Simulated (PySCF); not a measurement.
**C4H5ClSi (SMILES ClC1=C[SiH2]C=C1): density, localisation and related maps**

```xyz
11

Cl    1.2863   -0.0099   -0.1093
C    -0.4329   -0.1384   -0.2557
C    -1.1115   -1.3021   -0.2654
Si   -2.9126   -0.8342   -0.4515
C    -2.5301    1.0026   -0.4980
C    -1.1949    1.1285   -0.3793
H    -0.6171   -2.2702   -0.1833
H    -3.7663   -1.2363    0.7072
H    -3.5413   -1.3507   -1.7049
H    -3.1898    1.8674   -0.5913
H    -0.6495    2.0772   -0.3667
```

Geometry: PBE0-D3(BJ)/def2-SVP.

These are results of PBE0/pcSseg-1, SCF density, gas phase, non-relativistic (PySCF), not measurements.

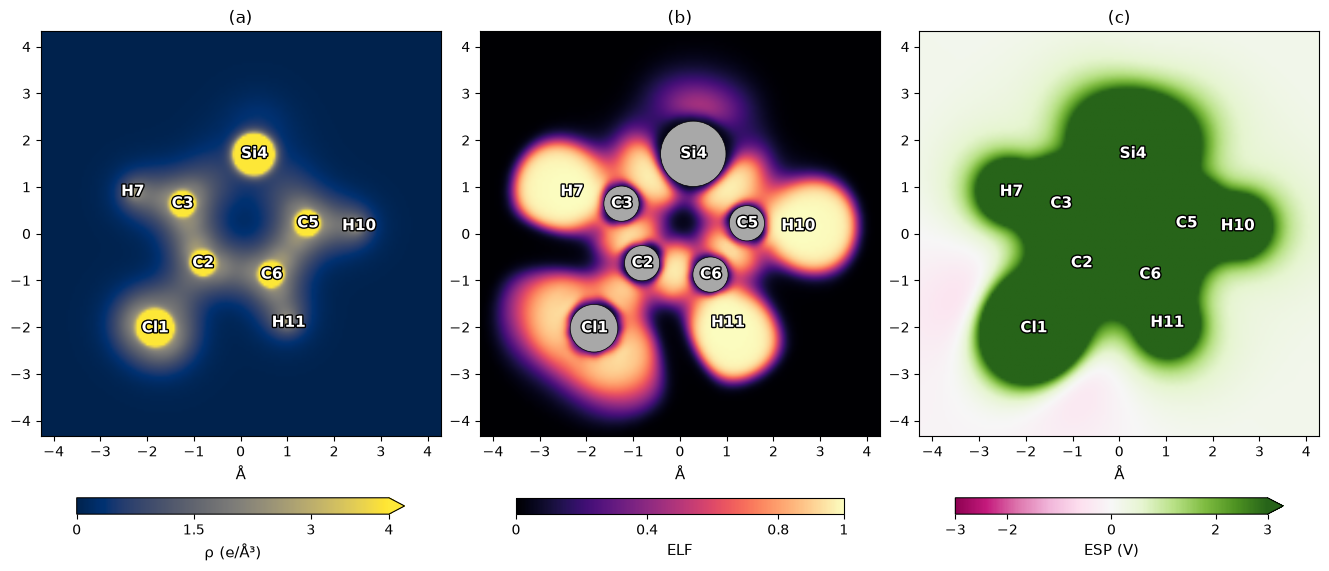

Figure 1. (a) total electron density; (b) ELF; (c) molecular electrostatic potential on the plane of atoms C2, C6 and H11. Grey discs cover the atomic cores in the ELF map.

Interpret the plot.

Atoms in the plane: Cl, C, Si and H.
C–C (1.35 Å): ρ at the midpoint is about 2.2 e/Å³; the ELF peaks at about 0.90 between the atoms: a covalent bond.
C–Cl (1.73 Å): ρ at the midpoint is about 1.5 e/Å³; the ELF peaks at about 0.90 between the atoms, as expected for a covalent bond.
C–Si (1.87 Å): the density is about 0.94 e/Å³ at the midpoint; the ELF peaks at about 0.95 between the atoms (a covalent bond).
C–H (1.09 Å): ρ is about 2 e/Å³ halfway; the ELF climbs to about 1 towards the hydrogen, as it does in any bond to H; an ordinary covalent bond to hydrogen.
C–C (1.48 Å): ρ at the midpoint is about 1.8 e/Å³; the ELF peaks at about 0.95 between the atoms; localised, covalent bonding.
The ELF also peaks beside Cl1, away from the bonds: lone-pair regions.
In this plane, outside the dense part of the molecule, the potential is most negative (−0.5 V) near Cl1.

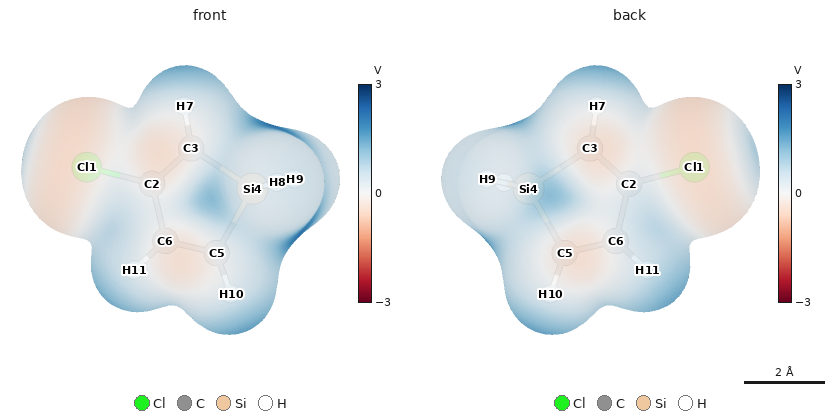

Figure 2. The electrostatic potential painted on the density surface at 0.004 e/bohr³, seen from the front and from behind; red is negative and blue positive.

Describe the electrostatic potential map.

The most negative region (about −0.5 V, or −12 kcal/mol for a unit charge) lies over Cl1, the most positive (about +2.1 V, or +48 kcal/mol for a unit charge) over Si4. Cl1 shows a σ-hole: about +0.8 V, or +18 kcal/mol for a unit charge at the tip opposite its bond, against about −0.4 V, or −9 kcal/mol for a unit charge on its flanks.

Cost: the PBE0/pcSseg-1 NMR shielding run behind this (11 atoms in its input) took 15 s of wall time on one thread of Arm Neoverse V2, with a peak memory of 0.76 GiB. The host was shared with other jobs, which can slow a run.
